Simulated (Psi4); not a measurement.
# Single-point calculation, with input and output: C2H2ClSi (charge −1)

System: C2H2ClSi, charge −1.
Method: MP3/6-311+G**, RHF (Psi4 1.11).

The geometry is that of the parent species in another charge or spin state. The geometry comes from this level: PBE0-D4/def2-TZVP.

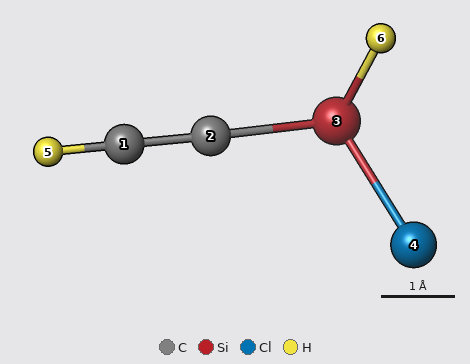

Figure 1. The input geometry (ball-and-stick view, seen on its broad side; atoms are numbered from 1 in the order of the input).

Input file (input.json)
```
{
  "schema_name": "qcschema_input",
  "schema_version": 1,
  "molecule": {
    "schema_name": "qcschema_molecule",
    "schema_version": 2,
    "symbols": ["C", "C", "Si", "Cl", "H", "H"],
    "geometry": [1.35077623, 1.21547184, -2.82022727, 0.64023921, 0.32824543, -0.83790456, -0.10601364, -1.1950628, 2.1176271, -3.42758524, -3.16831482, 1.83473509, 1.95170914, 2.0161488, -4.56897982, -0.32975721, 0.68256908, 4.18706617],
    "molecular_charge": -1,
    "molecular_multiplicity": 1,
    "fix_symmetry": "c1"
  },
  "driver": "energy",
  "model": {
    "method": "mp3",
    "basis": "6-311+G**"
  },
  "keywords": {
    "reference": "rhf",
    "puream": true,
    "e_convergence": 1e-09,
    "d_convergence": 1e-08,
    "scf_type": "pk",
    "num_frozen_docc": 12,
    "mp_type": "conv"
  }
}
```

Run on 1 thread of Intel Xeon @ 2.50GHz (Skylake/Cascade Lake), 16 GiB of memory available, shared host.

Command:
```bash
psi4 --qcschema input.json -n 1 --memory 1600MB
```

Output
```
Psi4 1.11 release

   => Loading Basis Set <=

    Name: 6-311+G**
    Role: ORBITAL
    Keyword: BASIS

         ---------------------------------------------------------
                                   SCF
                              RHF Reference
                        1 Threads,   1525 MiB Core
         ---------------------------------------------------------

  ==> Geometry <==

    Molecular point group: c1
    Full point group: C1

    Geometry (in Bohr), charge = -1, multiplicity = 1:

       Center              X                  Y                   Z               Mass
    ------------   -----------------  -----------------  -----------------  -----------------
         C            2.444484265950     2.597892026704    -3.709610404016    12.000000000000
         C            1.733947245950     1.710665616704    -1.727287694016    12.000000000000
         SI           0.987694395950     0.187357386704     1.228243965984    27.976926534650
         CL          -2.333877204050    -1.785894633296     0.945351955984    34.968852682000
         H            3.045417175950     3.398568986704    -5.458362954016     1.007825032230
         H            0.763950825950     2.064989266704     3.297683035984     1.007825032230

  Running in c1 symmetry.

  Rotational constants: A =      0.45161  B =      0.07854  C =      0.06756 [cm^-1]
  Rotational constants: A =  13539.06506  B =   2354.45917  C =   2025.46001 [MHz]
  Nuclear repulsion =  164.545353986062878

  Charge       = -1
  Multiplicity = 1
  Electrons    = 46
  Nalpha       = 23
  Nbeta        = 23

  ==> Algorithm <==

  SCF Algorithm Type is PK.
  DIIS enabled.
  MOM disabled.
  Fractional occupation disabled.
  Guess Type is SAD.
  Energy threshold   = 1.00e-09
  Density threshold  = 1.00e-08
  Integral threshold = 1.00e-12

  ==> Primary Basis <==

  Basis Set: 6-311+G**
    Blend: 6-311+G**
    Number of shells: 56
    Number of basis functions: 116
    Number of Cartesian functions: 120
    Spherical Harmonics?: true
    Max angular momentum: 2

  ==> Integral Setup <==

  Using in-core PK algorithm.
   Calculation information:
      Number of atoms:                   6
      Number of AO shells:              56
      Number of primitives:            101
      Number of atomic orbitals:       120
      Number of basis functions:       116

      Integral cutoff                 1.00e-12
      Number of threads:                 1

  Performing in-core PK
  Using 46056582 doubles for integral storage.
  We computed 1019941 shell quartets total.
  Whereas there are 1274406 unique shell quartets.

  ==> DiskJK: Disk-Based J/K Matrices <==

    J tasked:                  Yes
    K tasked:                  Yes
    wK tasked:                  No
    Memory [MiB]:             1144
    Schwarz Cutoff:          1E-12

  Minimum eigenvalue in the overlap matrix is 1.8983670092E-05.
  Reciprocal condition number of the overlap matrix is 2.6028095097E-06.
    Using symmetric orthogonalization.

  ==> Pre-Iterations <==

  SCF Guess: Superposition of Atomic Densities via on-the-fly atomic UHF (no occupation information).

   -------------------------
    Irrep   Nso     Nmo
   -------------------------
     A        116     116
   -------------------------
    Total     116     116
   -------------------------

  ==> Iterations <==

                        Total Energy        Delta E     RMS |[F,P]|

   @RHF iter SAD:  -824.35528314424914   -8.24355e+02   0.00000e+00
   @RHF iter   1:  -825.15882847372484   -8.03545e-01   4.30354e-03 ADIIS/DIIS
   @RHF iter   2:  -825.27988231722020   -1.21054e-01   2.39012e-03 ADIIS/DIIS
   @RHF iter   3:  -825.32533336770871   -4.54511e-02   3.76854e-04 ADIIS/DIIS
   @RHF iter   4:  -825.32828095752404   -2.94759e-03   1.93526e-04 ADIIS/DIIS
   @RHF iter   5:  -825.32900817693462   -7.27219e-04   8.05733e-05 DIIS
   @RHF iter   6:  -825.32918110472394   -1.72928e-04   3.01873e-05 DIIS
   @RHF iter   7:  -825.32922397383072   -4.28691e-05   1.08285e-05 DIIS
   @RHF iter   8:  -825.32922979800674   -5.82418e-06   4.72710e-06 DIIS
   @RHF iter   9:  -825.32923099034542   -1.19234e-06   1.99582e-06 DIIS
   @RHF iter  10:  -825.32923119648331   -2.06138e-07   6.49922e-07 DIIS
   @RHF iter  11:  -825.32923121698002   -2.04967e-08   1.84409e-07 DIIS
   @RHF iter  12:  -825.32923121858050   -1.60048e-09   6.38774e-08 DIIS
   @RHF iter  13:  -825.32923121875888   -1.78375e-10   2.68676e-08 DIIS
   @RHF iter  14:  -825.32923121878684   -2.79670e-11   1.12786e-08 DIIS
   @RHF iter  15:  -825.32923121879207   -5.22959e-12   4.38419e-09 DIIS
  Energy and wave function converged.

  ==> Post-Iterations <==

    Orbital Energies [Eh]
    ---------------------

    Doubly Occupied:

       1A   -104.640627     2A    -68.585713     3A    -11.066791
       4A    -11.062051     5A    -10.369397     6A     -7.837456
       7A     -7.835338     8A     -7.835109     9A     -5.931762
      10A     -4.038683    11A     -4.037432    12A     -4.036417
      13A     -0.915256    14A     -0.860843    15A     -0.595894
      16A     -0.520378    17A     -0.381500    18A     -0.341339
      19A     -0.304262    20A     -0.277770    21A     -0.250936
      22A     -0.239009    23A     -0.049432

    Virtual:

      24A      0.163512    25A      0.190607    26A      0.196864
      27A      0.210703    28A      0.212961    29A      0.227711
      30A      0.249008    31A      0.260029    32A      0.284208
      33A      0.286905    34A      0.304810    35A      0.310448
      36A      0.329573    37A      0.353314    38A      0.371130
      39A      0.374657    40A      0.381162    41A      0.401327
      42A      0.414988    43A      0.432593    44A      0.441982
      45A      0.455273    46A      0.560561    47A      0.584458
      48A      0.647621    49A      0.681793    50A      0.732783
      51A      0.761182    52A      0.779908    53A      0.788448
      54A      0.866952    55A      0.882398    56A      0.904521
      57A      0.965455    58A      0.971066    59A      1.000953
      60A      1.044217    61A      1.064289    62A      1.084507
      63A      1.120285    64A      1.173822    65A      1.204021
      66A      1.253212    67A      1.336330    68A      1.343735
      69A      1.355207    70A      1.402187    71A      1.410480
      72A      1.478172    73A      1.561143    74A      1.578192
      75A      1.587171    76A      1.602482    77A      1.651741
      78A      1.696064    79A      1.724921    80A      1.796719
      81A      1.875069    82A      1.941229    83A      1.973215
      84A      2.021047    85A      2.030022    86A      2.114821
      87A      2.150540    88A      2.326592    89A      2.522650
      90A      2.802644    91A      2.814158    92A      2.834066
      93A      2.858227    94A      2.957408    95A      3.013382
      96A      3.070565    97A      3.182758    98A      3.310314
      99A      3.320514   100A      3.543184   101A      3.547771
     102A      3.692177   103A      3.960492   104A      4.072881
     105A      6.430711   106A     10.571057   107A     12.427820
     108A     12.493878   109A     12.598477   110A     24.765029
     111A     26.294825   112A     26.898367   113A     26.952569
     114A     27.268106   115A    144.227515   116A    219.431609

    Final Occupation by Irrep:
              A
    DOCC [    23 ]
    NA   [    23 ]
    NB   [    23 ]

  @RHF Final Energy:  -825.32923121879207

   => Energetics <=

    Nuclear Repulsion Energy =            164.5453539860628780
    One-Electron Energy =               -1475.7223809010670266
    Two-Electron Energy =                 485.8477956962122448
    Total Energy =                       -825.3292312187920743

Computation Completed

Properties will be evaluated at   0.000000,   0.000000,   0.000000 [a0]

Properties computed using the SCF density matrix

 Multipole Moments:

 ------------------------------------------------------------------------------------
     Multipole            Electronic (a.u.)      Nuclear  (a.u.)        Total (a.u.)
 ------------------------------------------------------------------------------------

 L = 1.  Multiply by 2.5417464519 to convert [e a0] to [Debye]
 Dipole X            :         -3.9226157            3.0317661           -0.8908495
 Dipole Y            :         -3.0834833            3.5776988            0.4942155
 Dipole Z            :          0.6770831           -1.5156697           -0.8385866
 Magnitude           :                                                    1.3195034

 ------------------------------------------------------------------------------------

	total time  =          5 seconds =       0.08 minutes
 MINTS: Wrapper to libmints.

   Calculation information:
      Number of threads:                 1
      Number of atoms:                   6
      Number of AO shells:              56
      Number of SO shells:              56
      Number of primitives:            101
      Number of atomic orbitals:       120
      Number of basis functions:       116

      Number of irreps:                  1
      Integral cutoff                 1.00e-12
      Number of functions per irrep: [ 116 ]

 OEINTS: Overlap, kinetic, potential, dipole, and quadrupole integrals
         stored in file 35.

      Computing two-electron integrals...done
      Computed 18827654 non-zero two-electron integrals.
        Stored in file 33.

  Module OCC Options:
  ----------------------------------------------------------------------------
  ACTIVE                        => (empty)
  BASIS_RELATIVISTIC            => (empty)
  BENCH                         => (empty)
  CACHELEVEL                    => (empty)
  CCL_ENERGY                    => (empty)
  CC_MAXITER                    => (empty)
  CC_TYPE                       => (empty)
  CEPA_OS_SCALE                 => (empty)
  CEPA_SOS_SCALE                => (empty)
  CEPA_SS_SCALE                 => (empty)
  CEPA_TYPE                     => (empty)
  CI_TYPE                       => (empty)
  CUBEPROP_BASIS_FUNCTIONS      => (empty)
  CUBEPROP_FILEPATH             => (empty)
  CUBEPROP_ISOCONTOUR_THRESHOLD => (empty)
  CUBEPROP_ORBITALS             => (empty)
  CUBEPROP_TASKS                => (empty)
  CUBIC_BASIS_TOLERANCE         => (empty)
  CUBIC_BLOCK_MAX_POINTS        => (empty)
  CUBIC_GRID_OVERAGE            => (empty)
  CUBIC_GRID_SPACING            => (empty)
  CUTOFF                        => (empty)
  DDX                           => (empty)
  DEBUG                         => (empty)
  DERTYPE                       => (empty)
  DF_BASIS_CC                   => (empty)
  DIE_IF_NOT_CONVERGED          => (empty)
  DIIS_MAX_VECS                 => (empty)
  DIIS_MIN_VECS                 => (empty)
  DKH_ORDER                     => (empty)
  DOCC                          => (empty)
  DO_DIIS                       => (empty)
  DO_LEVEL_SHIFT                => (empty)
  DO_SCS                        => (empty)
  DO_SOS                        => (empty)
  E3_SCALE                      => (empty)
  EA_POLES                      => (empty)
  EKT_EA                        => (empty)
  EKT_IP                        => (empty)
  EP_EA_POLES                   => (empty)
  EP_IP_POLES                   => (empty)
  EP_MAXITER                    => (empty)
  EXTERNAL_POTENTIAL_SYMMETRY   => (empty)
  E_CONVERGENCE                 => 1e-09           !
  FREEZE_CORE                   => (empty)
  FREEZE_CORE_POLICY            => (empty)
  FROZEN_DOCC                   => (empty)
  FROZEN_UOCC                   => (empty)
  INTEGRAL_PACKAGE              => (empty)
  IP_POLES                      => (empty)
  LEVEL_SHIFT                   => (empty)
  LITERAL_CFOUR                 => (empty)
  LS_THC_BASIS_TOLERANCE        => (empty)
  LS_THC_DF                     => (empty)
  LS_THC_PRUNING_SCHEME         => (empty)
  LS_THC_RADIAL_POINTS          => (empty)
  LS_THC_SPHERICAL_POINTS       => (empty)
  LS_THC_S_EPSILON              => (empty)
  LS_THC_WEIGHTS_TOLERANCE      => (empty)
  MAT_NUM_COLUMN_PRINT          => (empty)
  MAX_MOGRAD_CONVERGENCE        => (empty)
  MAX_RADIAL_MOMENT             => (empty)
  MBIS_D_CONVERGENCE            => (empty)
  MBIS_MAXITER                  => (empty)
  MBIS_PRUNING_SCHEME           => (empty)
  MBIS_RADIAL_POINTS            => (empty)
  MBIS_SPHERICAL_POINTS         => (empty)
  MOGRAD_DAMPING                => (empty)
  MOLDEN_WITH_VIRTUAL           => (empty)
  MO_MAXITER                    => (empty)
  MO_READ                       => (empty)
  MO_STEP_MAX                   => (empty)
  MO_WRITE                      => (empty)
  MP2_OS_SCALE                  => (empty)
  MP2_SOS_SCALE                 => (empty)
  MP2_SOS_SCALE2                => (empty)
  MP2_SS_SCALE                  => (empty)
  MP2_TYPE                      => (empty)
  MP_TYPE                       => CONV            !
  NAT_ORBS                      => (empty)
  NUM_FROZEN_DOCC               => 12              !
  NUM_FROZEN_UOCC               => (empty)
  NUM_GPUS                      => (empty)
  OCC_ORBS_PRINT                => (empty)
  OEPROP                        => (empty)
  OPT_METHOD                    => (empty)
  ORBITAL_OPTIMIZER_PACKAGE     => (empty)
  ORB_OPT                       => FALSE           !
  ORB_RESP_SOLVER               => (empty)
  ORTH_TYPE                     => (empty)
  OS_SCALE                      => (empty)
  PARENT_SYMMETRY               => (empty)
  PCG_BETA_TYPE                 => (empty)
  PCG_CONVERGENCE               => (empty)
  PCG_MAXITER                   => (empty)
  PCM                           => (empty)
  PE                            => (empty)
  PRINT                         => (empty)
  PRINT_NOONS                   => (empty)
  PROPERTIES                    => (empty)
  PROPERTIES_ORIGIN             => (empty)
  PUREAM                        => TRUE            !
  QC_MODULE                     => (empty)
  RAS1                          => (empty)
  RAS2                          => (empty)
  RAS3                          => (empty)
  RAS4                          => (empty)
  RELATIVISTIC                  => (empty)
  RELAXED                       => (empty)
  REMP_A                        => (empty)
  RESTRICTED_DOCC               => (empty)
  RESTRICTED_UOCC               => (empty)
  RMS_MOGRAD_CONVERGENCE        => (empty)
  R_CONVERGENCE                 => (empty)
  SCF_TYPE                      => PK              !
  SCREENING                     => (empty)
  SCS_TYPE                      => (empty)
  SOCC                          => (empty)
  SOS_TYPE                      => (empty)
  SPIN_SCALE_TYPE               => NONE            !
  SS_SCALE                      => (empty)
  SYMMETRIZE                    => (empty)
  TPDM_ABCD_TYPE                => (empty)
  WFN                           => (empty)
  WFN_TYPE                      => OMP3            !
  WRITER_FILE_LABEL             => (empty)
  ZORA_BASIS_TOLERANCE          => (empty)
  ZORA_NR_DEBUG                 => (empty)
  ZORA_PRUNING_SCHEME           => (empty)
  ZORA_RADIAL_POINTS            => (empty)
  ZORA_SPHERICAL_POINTS         => (empty)

 ==============================================================================
 ==============================================================================
 ==============================================================================

                             MP3

 ==============================================================================
 ==============================================================================
 ==============================================================================

	MO spaces per irreps...

	IRREP   FC    OCC   VIR  FV
	==============================
	   A    12    11    93    0
	==============================

	Computing MP2 energy using SCF MOs (Canonical MP2)...
	==============================================================================
	Nuclear Repulsion Energy (a.u.)    :   164.54535398606288
	SCF Energy (a.u.)                  :  -825.32923121879207
	REF Energy (a.u.)                  :  -825.32923121879207
	Alpha-Alpha Contribution (a.u.)    :    -0.06293921234701
	Alpha-Beta Contribution (a.u.)     :    -0.37464027458410
	Beta-Beta Contribution (a.u.)      :    -0.06293921234701
	Scaled_SS Correlation Energy (a.u.):    -0.04195947489801
	Scaled_OS Correlation Energy (a.u.):    -0.44956832950093
	SCS-MP2 Total Energy (a.u.)        :  -825.82075902319104
	SOS-MP2 Total Energy (a.u.)        :  -825.81626357575146
	SCSN-MP2 Total Energy (a.u.)       :  -825.55077724625357
	SCS-MP2-VDW Total Energy (a.u.)    :  -825.87170998260660
	SOS-PI-MP2 Total Energy (a.u.)     :  -825.85372760320979
	MP2 Correlation Energy (a.u.)      :    -0.50051869927813
	MP2 Total Energy (a.u.)            :  -825.82974991807021
	==============================================================================

	Computing MP3 energy using SCF MOs (Canonical MP3)...
	==============================================================================
	Nuclear Repulsion Energy (a.u.)    :   164.54535398606288
	SCF Energy (a.u.)                  :  -825.32923121879207
	REF Energy (a.u.)                  :  -825.32923121879207
	Alpha-Alpha Contribution (a.u.)    :    -0.05917114103500
	Alpha-Beta Contribution (a.u.)     :    -0.40877081483793
	Beta-Beta Contribution (a.u.)      :    -0.05917114103500
	MP2.5 Correlation Energy (a.u.)    :    -0.51381589809301
	MP2.5 Total Energy (a.u.)          :  -825.84304711688515
	SCS-MP3 Total Energy (a.u.)        :  -825.82740762259846
	3rd Order Energy (a.u.)            :    -0.02659439762976
	MP3 Correlation Energy (a.u.)      :    -0.52711309690793
	MP3 Total Energy (a.u.)            :  -825.85634431569997
	==============================================================================

	total time  =         12 seconds =       0.20 minutes

    Psi4 run time: 0:00:19.79
```

File result.json
```
{
 "driver": "energy",
 "model": {
  "method": "mp3",
  "basis": "6-311+G**"
 },
 "success": true,
 "return_result": -825.8563443157,
 "properties": {
  "calcinfo_nbasis": 116,
  "calcinfo_nmo": 116,
  "calcinfo_nalpha": 23,
  "calcinfo_nbeta": 23,
  "calcinfo_natom": 6,
  "nuclear_repulsion_energy": 164.54535398606288,
  "return_energy": -825.8563443157,
  "scf_one_electron_energy": -1475.722380901067,
  "scf_two_electron_energy": 485.84779569621224,
  "scf_dipole_moment": [-0.8908495222951562, 0.49421545125703004, -0.8385866334493515],
  "scf_total_energy": -825.3292312187921,
  "scf_iterations": 15,
  "mp2_same_spin_correlation_energy": -0.1258784246940256,
  "mp2_opposite_spin_correlation_energy": -0.3746402745841049,
  "mp2_singles_energy": 0.0,
  "mp2_doubles_energy": -0.5005186992781305,
  "mp2_correlation_energy": -0.5005186992781319,
  "mp2_total_energy": -825.8297499180702
 }
}
```

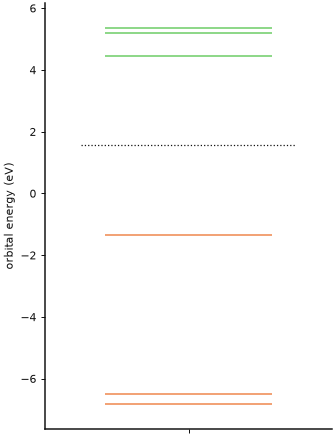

Figure 2. Orbital energies near the frontier (SCF reference); the dotted line parts filled from empty levels, and levels within 0.02 eV of each other stand side by side. Highest filled −1.35 eV, lowest empty 4.45 eV, 5.80 eV apart.

Summary

```json
{"quantity": "outcome", "value": "converged"}
{"quantity": "total energy", "value": "−825.856344 hartree"}
{"quantity": "SCF energy", "value": "−825.329231 hartree"}
{"quantity": "MP2 energy", "value": "−825.829750 hartree"}
{"quantity": "correlation energy", "value": "−0.527113 hartree"}
{"quantity": "basis functions", "value": "116"}
{"quantity": "HOMO of the SCF reference", "value": "−1.35 eV"}
{"quantity": "LUMO of the SCF reference", "value": "4.45 eV"}
{"quantity": "wall time", "value": "21 s"}
{"quantity": "peak memory", "value": "1.3 GiB"}
```
